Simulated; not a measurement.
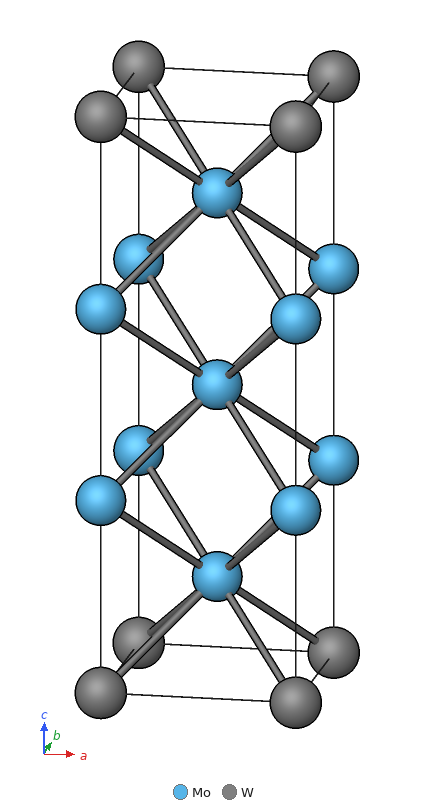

Shown here is a ball-and-stick view of the crystal, taken slightly off an axis. The conventional unit cell is drawn as a box.

Mo$_{5}$W, space group P4/mmm (No. 123), a = 3.164 Å, b = 3.164 Å, c = 9.495 Å, α = 90.00°, β = 90.00°, γ = 90.00°. Starting structure: a structure type filled with these elements by a generator (whether the compound takes this form wasn't checked). Earlier steps of the study, as a rule a relaxation of our own, may have changed the cell and positions, so they can lie some per cent off the listed ones. An electronic-structure calculation with the program was run on it.

This one geometry was computed with an electronic-structure code (DFT, plane waves, PAW) at three levels of theory: LDA, PBE and r2SCAN.

> Which level gives the highest pressure at this volume, and what does that say about its equilibrium volume?

Highest: PBE (0.0 GPa), which points to the largest equilibrium volume. Lowest, with the smallest volume: LDA (-12.8 GPa). Levels within 0.5 GPa of each other can't be told apart.

> How does the band gap change with the level of theory?

All levels give a metal.

> Collect the results in a table.

| level | cutoff (eV) | k-mesh of the run's cell | gap (eV) | pressure (GPa) |
| --- | --- | --- | --- | --- |
| LDA | 420 | 12×12×4 | metal | -12.8 |
| PBE | 420 | 12×12×4 | metal | 0.0 |
| r2SCAN | 500 | 12×12×4 | metal | -2.9 |

Gaps are taken on the k-mesh, the band path or extra points of each run.

Wall-clock times with 6 atoms in the input: PBE single point, 16 s; LDA single point, 17 s; r2SCAN single point, 24 s. They ran on 4 threads of Intel Xeon 6975P-C (Granite Rapids). Launch command: `dft run input.yaml --threads 4 --pin off --max-ram 8192MiB --backend cpu --events-out ev --progress --plain --runs-dir out`. Each time covers all that its run computed. The hosts were shared with other jobs. The program was a development build.
